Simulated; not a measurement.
# A hypothetical structure for Cd3Cu, part 2 of 2

Starting from a made-up structure for Cd3Cu, the aim is the relaxed cell, its shortest contacts and, where a second run follows, its electronic structure.

DFT, PBE, plane-wave PAW, default files, scalar-relativistic, ferromagnetic start, cell and ions relaxed at zero pressure (the session's first sound run).

So far: The starting structure; Relaxing cell and atoms.

### 2. Relaxing cell and atoms (continued)

The steps of the relaxation:

```csv
step,energy less that of the first step (eV),largest force component (eV/Å),pressure (GPa),volume (Å³)
1,0.0000,0.0000,0.98,76.12
2,-0.0026,0.0000,-0.33,77.83
3,-0.0032,0.0000,-0.01,77.40
4*,-0.0037,0.0000,-0.02,77.40
```

Relaxation steps marked * repeat the geometry before them on a plane-wave basis chosen anew for their cell, so energy and pressure can jump there.

The run keeps the 48 symmetry operations that it works with, so distortions that break them were not tested.

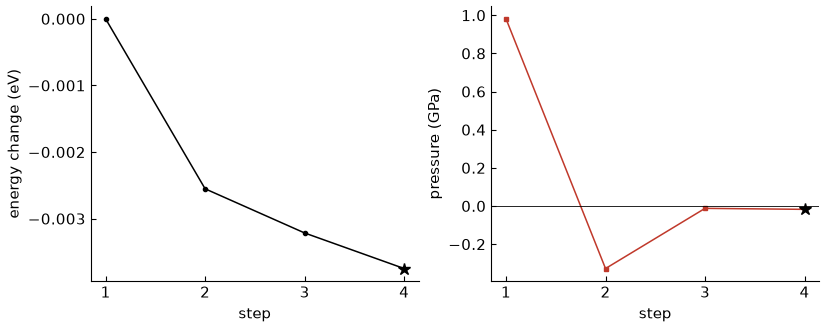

Energy and pressure along the relaxation. Stars mark steps on a basis chosen anew.

```csv
"conventional cell, symmetrised",before,after,change
a (Å),4.238,4.262,+0.6 %
b (Å),4.238,4.262,+0.6 %
c (Å),4.238,4.262,+0.6 %
volume (Å³/atom),19.03,19.35,+1.7 %
```

The relaxed structure:

```xyz
4
Lattice="4.2616 0.0000 0.0000 0.0000 4.2616 0.0000 0.0000 0.0000 4.2616" Properties=species:S:1:pos:R:3 pbc="T T T"
Cd    2.1308    2.1308    0.0000
Cd    2.1308    0.0000    2.1308
Cd    0.0000    2.1308    2.1308
Cu    0.0000    0.0000    0.0000
```

Numbers from this step:

| Property | Result |
| --- | --- |
| free energy | -31388.1683 eV |
| energy at zero smearing | -31388.1604 eV |
| smearing term TS | 0.01582 eV |
| Fermi energy | 14.87 eV |
| electrons | 79 |
| symmetry operations | 48 |
| pressure | -0.01759 GPa |

The shortest distance of each pair, which need not be the same contact before and after:

```csv
pair,guess (Å),relaxed (Å)
Cd–Cu,2.997,3.013
Cd–Cd,2.997,3.013
Cu–Cu,4.238,4.262
```

The relaxation ends with a pressure of -0.02 GPa. No moment survives the cycle: this start ends non-magnetic.

### 3. Bands of the relaxed cell

With the geometry fixed, one more self-consistent run, with a narrower smearing and the mesh shown in its input, gives the bands, and its pressure, and its forces where symmetry allows any, show how far the geometry depends on these settings.

This step: DFT, PBE, plane-wave PAW, default files, scalar-relativistic, no spin, bands and density of states at the relaxed cell.

Input file input.yaml:

```yaml
crystal:
  lattice:
    - [4.2616042453, 0.0, 0.0]
    - [0.0, 4.2616042453, 0.0]
    - [0.0, 0.0, 4.2616042453]
  atoms:
    - { symbol: Cd, position: [0.5, 0.5, 0.0] }
    - { symbol: Cd, position: [0.5, 0.0, 0.5] }
    - { symbol: Cd, position: [0.0, 0.5, 0.5] }
    - { symbol: Cu, position: [0.0, 0.0, 0.0] }
kpoints:
  mp_grid: { grid: [8, 8, 8] }
  band_path:
    path:
      - [[0.0, 0.0, 0.0], [0.0, 0.5, 0.0], [0.5, 0.5, 0.0], [0.0, 0.0, 0.0], [0.5, 0.5, 0.5], [0.0, 0.5, 0.0]]
      - [[0.5, 0.5, 0.0], [0.5, 0.5, 0.5]]
    npoints: 13
scf:
  occupations: { method: fermi_dirac, width: 0.03 }
  n_extra_bands: 8
hamiltonian:
  xc: pbe
  pseudopotentials: { kind: paw }
output:
  forces: true
  stress: true
  write_bands: true
  dos: { projected: true }
  write_density: true
  write_potential: true
  elf: true
  volumetric_format: npy
```

Started as:

```bash
dft run input.yaml --threads 4 --pin off --max-ram 8192MiB --backend cpu --events-out ev --progress --plain --runs-dir out
```

Numbers of over 12 decimals in the logs are rounded to 6 here.

The log of the run:

```text
[...]
Crystal: 4 atoms, lattice volume = 77.396 Å³
Basis set: ecut = 420 eV, 1503 PW (Γ), exchange–correlation on 60×60×60 points (8 copies of the dense FFT grid, shifted against one another)
Bands: 48, of which v1, the nominal top of the filled ones, is band 40 counted from 1 (39 counted from 0)
Symmetry: 48 space group operations
[...]
k-points: 35 of 512
[...]
SCF iter   1: F=—  HF=-31388.170803 eV  |F-HF|=—  |Δ(HF+E_count)|=         —  Δρ=1.19e-3  dr2=8.12e-4  ethr=1.77e-3  ⟨swp⟩=6.3  Hψ=5793  notcnv=0
[...]
SCF iter   7: F=-31388.171606 eV  HF=-31388.171606 eV  |F-HF|=7.45e-9  |Δ(HF+E_count)|=   2.37e-8  Δρ=4.55e-6  dr2=1.81e-8  ethr=9.28e-11  ⟨swp⟩=6.5  Hψ=8304  notcnv=0
SCF 1 converged in 7 iterations: F = -31388.171606 eV  dr2 = 1.81e-8
[...]
NSCF: frozen V_eff on 80 k-points
SCF converged after 7 iterations
Free energy (F): -31388.171606 eV
[...]
Internal energy: -31388.167609 eV  (E = F + TS)
E sigma→0 (E₀):  -31388.169607 eV
Entropy (-TS):   -0.003997 eV (-0.999 meV/atom)
Fermi energy:    14.846235 eV
[...]
--- Stress (GPa, compression-positive) ---
       -0.579190       0.000000      -0.000000
        0.000000      -0.579190       0.000000
       -0.000000       0.000000      -0.579190
  P = ⅓ Tr σ = -0.5792 GPa (-5.792 kbar)
--- Band table (eV; the first three rows and the last of 35) ---
  k-point 0: bands = [... 36 lower, 12.2281, 14.3192, 14.3192, 14.3192, 17.1979, 17.1979, 17.3093, 22.3077, ... 4 higher]
  k-point 1: bands = [... 36 lower, 12.2262, 13.2655, 14.5829, 14.5829, 17.2549, 17.3295, 18.6150, 21.7333, ... 4 higher]
  k-point 2: bands = [... 36 lower, 12.2218, 12.3401, 15.2883, 15.2883, 17.4280, 17.5057, 20.4280, 20.4280, ... 4 higher]
  k-point 34: bands = [... 36 lower, 12.2504, 12.8016, 12.8016, 12.8016, 14.4556, 14.4556, 14.4556, 14.8180, ... 4 higher]
```

The job ended after 3.4 s (4 threads of Arm Neoverse V2, shared host; peak memory 0.48 GiB).

Reading the cycles: dr2 is the Hartree energy of the density residual (eV), the measure of convergence; HF is the Harris–Foulkes estimate of the energy, which meets the free energy F at convergence.

Numbers from this step:

* free energy: -31388.1716 eV
* energy at zero smearing: -31388.1696 eV
* smearing term TS: 0.003997 eV
* Fermi energy: 14.85 eV
* pressure: -0.5792 GPa

bands.tsv at the labelled points (eV, zero at the Fermi level; the bands that come nearest the Fermi level along the path):

```tsv
point	band 37	band 38	band 39	band 40	band 41	band 42	band 43	band 44
Γ	-2.62	-0.53	-0.53	-0.53	2.35	2.35	2.46	7.46
X	-2.64	-2.63	2.54	2.54	2.88	2.88	3.04	3.13
M	-2.84	-2.65	-2.32	-2.12	5.25	5.36	5.36	5.38
Γ	-2.62	-0.53	-0.53	-0.53	2.35	2.35	2.46	7.46
R	-2.60	-2.04	-2.04	-2.04	-0.39	-0.39	-0.39	-0.03
X	-2.64	-2.63	2.54	2.54	2.88	2.88	3.04	3.13
M	-2.84	-2.65	-2.32	-2.12	5.25	5.36	5.36	5.38
R	-2.60	-2.04	-2.04	-2.04	-0.39	-0.39	-0.39	-0.03
```

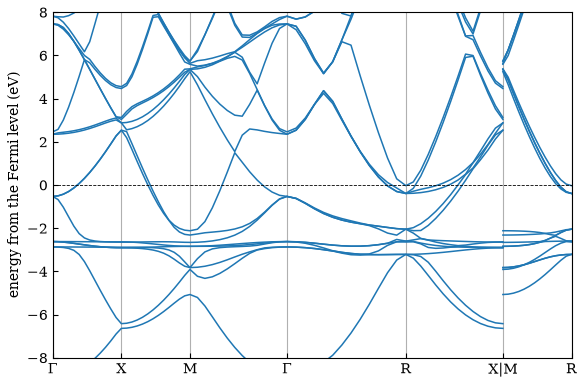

Bands along the path. 31 bands lie wholly below the window drawn.

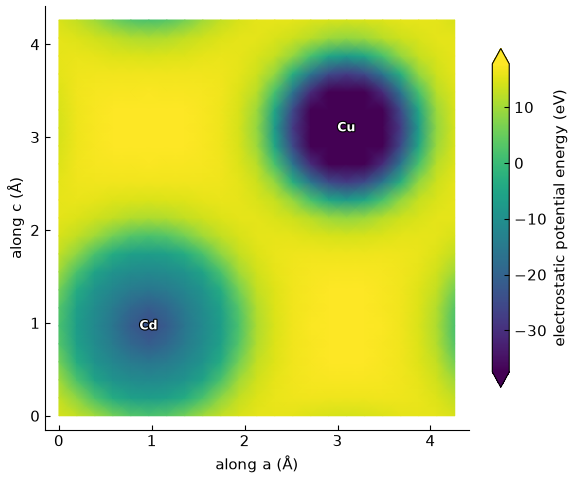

Electrostatic potential energy in the ac plane at fractional y = 0.000, with atoms of Cd and Cu within 0.2 Å of it. With pseudopotentials it is smooth inside the atoms' cores, unlike the true potential. The map starts off the cell's origin, so that atoms lie inside it.

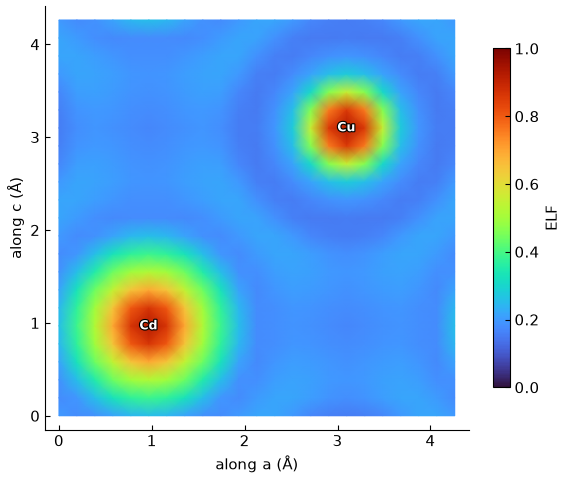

ELF in the ac plane at fractional y = 0.000, with atoms of Cd and Cu within 0.2 Å of it. It is the smooth field of the valence electrons, not physical close to the nuclei. The map starts off the cell's origin, so that atoms lie inside it.

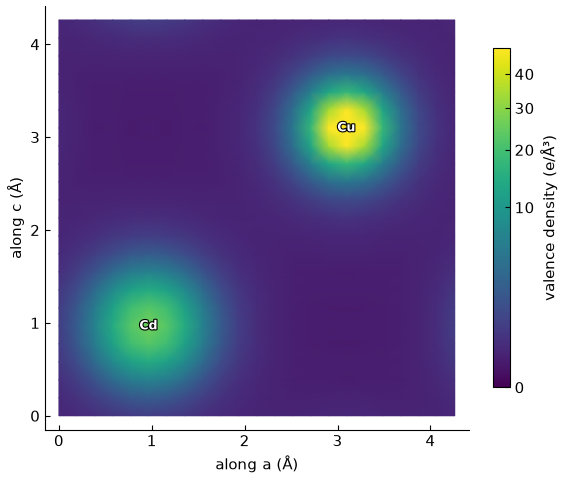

Valence density in the ac plane at fractional y = 0.000, with atoms of Cd and Cu within 0.2 Å of it. It is the smooth field of the valence electrons, not physical close to the nuclei. The map starts off the cell's origin, so that atoms lie inside it. The colour scale is stretched toward low values.

### 4. Outcome

```
space group, relaxed : Pm-3m
conventional cell    : a = 4.262, b = 4.262, c = 4.262 Å; α = 90.0°, β = 90.0°, γ = 90.0°
volume per atom      : 19.35 Å³ (guess 19.03)
total moment         : 0.00 μB in the cell of 4 atoms
```

Cd3Cu relaxes to Pm-3m with a = 4.262, b = 4.262 and c = 4.262 Å. The guessed volume was 2 % too small. The space group Pm-3m was held in the relaxation, so the end point is a stationary structure within it and may be a saddle against distortions or other arrangements. The moments died out from this one start and weren't seeded again at the relaxed cell. Bands cross the Fermi level, so it is a metal or semimetal at this level. The electron count is odd, which forces that without spin polarisation or a larger cell. On the 8×8×8 mesh with the narrower smearing (relaxed on 6×6×6) the forces vanish, as symmetry may demand, and the largest stress component is 0.579 GPa, against the relaxation's thresholds of 0.015 eV/Å and 0.05 GPa. The cutoff wasn't tested. No dispersion term is used, so weakly bound directions may come out too long. Nothing here tests whether the compound is stable against decomposition.

[Logs are printed without paths, hosts, clocks, repeated set-up lines and the standing remarks that a program may print on its own settings, such as how far it seeks lower states.]

[Hosts, paths, dates, database ids (printed as entryN), source tags and the programs' standing remarks are cut or masked in the printed files.]
